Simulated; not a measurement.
## Electronic structure of C10H8I2N2Ni in real space

```xyz
23

Ni   -1.5638   -1.5767    0.0040
N     0.3466   -1.4625    0.0608
C     1.2225   -2.4945    0.0168
C     2.6034   -2.3071   -0.0705
C     3.1211   -1.0027   -0.1118
C     2.2237    0.0683   -0.0777
C     0.8441   -0.1861   -0.0025
C    -0.1930    0.8425    0.0014
C     0.0502    2.2243    0.0731
C    -1.0280    3.1130    0.1067
C    -2.3281    2.5847    0.0685
C    -2.5044    1.2020   -0.0152
N    -1.4654    0.3345   -0.0586
H     0.7695   -3.4965    0.0844
H     3.2613   -3.1873   -0.1006
H     4.2041   -0.8232   -0.1760
H     2.5865    1.1041   -0.1219
H     1.0831    2.5956    0.1150
H    -0.8571    4.1977    0.1682
H    -3.2137    3.2354    0.0983
H    -3.5028    0.7408   -0.0800
I    -3.9302   -1.7649   -0.8225
I    -1.7296   -3.9414    0.8402
```

Geometry: PBE-D4/def2-SVP; core potentials replace the inner electrons of I; not at a stationary point (largest force 1.4 eV/Å).

Computed with RKS PBE0-D4/def2-TZVP.

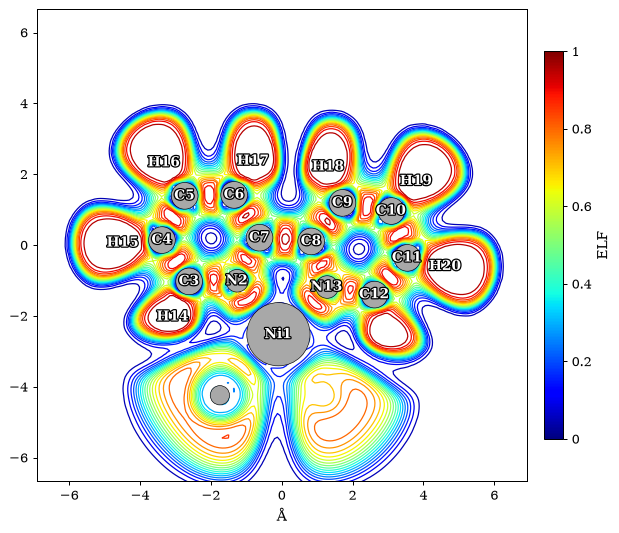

Figure 1. ELF on the plane of atoms C6, C5 and H16. Grey discs cover the atomic cores.

Describe what can be read from this map.

Answer.
- The section cuts through Ni, N, C and H sites.
- C–N (1.35 Å): the ELF peaks at about 0.90 between the atoms: a covalent bond.
- C–C (1.40 Å): the ELF peaks at about 0.95 between the atoms: localised, covalent bonding.
- Ni–N (1.91 Å): the ELF peaks at about 0.95 in the valence shell of N, 0.6 Å from its nucleus, and is about 0.25 at the midpoint.
- C–H (1.10 Å): the ELF climbs to about 1 towards the hydrogen, as it does in any bond to H (an ordinary covalent bond to hydrogen).
- C–C (1.46 Å): the ELF peaks at about 0.95 between the atoms (a shared electron pair).

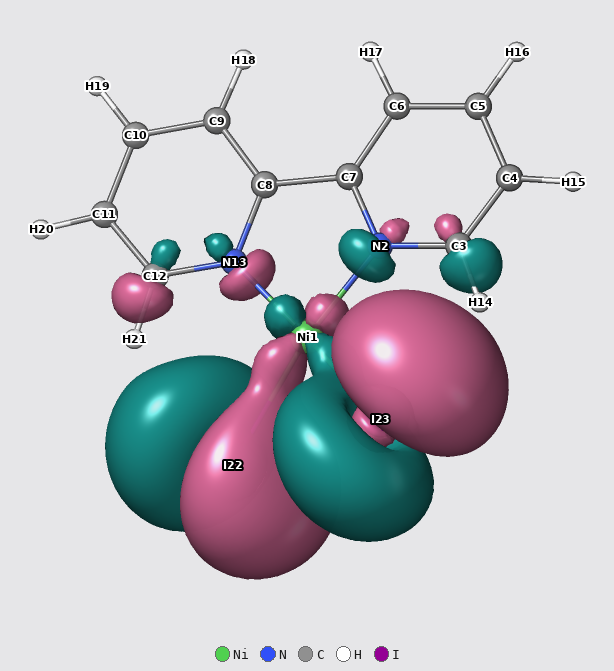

Figure 2. One frontier orbital at ±0.06 Å⁻³ᐟ² (teal and pink are the two phases), seen at a tilt.

Which orbital is it: HOMO or LUMO?

Answer. The HOMO, at −5.50 eV. Its weight (Hirshfeld) is mainly on I22 (about 45 %) and I23 (about 45 %); largely a combination of lone pairs on I22 and I23.

Cost: the PBE0-D4/def2-TZVP single point behind this (23 atoms in its input) took 9.5 s of wall time on one NVIDIA H100 GPU, with 2 threads of AMD EPYC 7R13. Command: `dft run in.yaml --threads 2 --pin off --events-out ev --progress --plain --max-ram 22528MiB --backend cuda --devices 0, --max-vram 18GiB`. The host and GPU were shared, and the program was a development build.
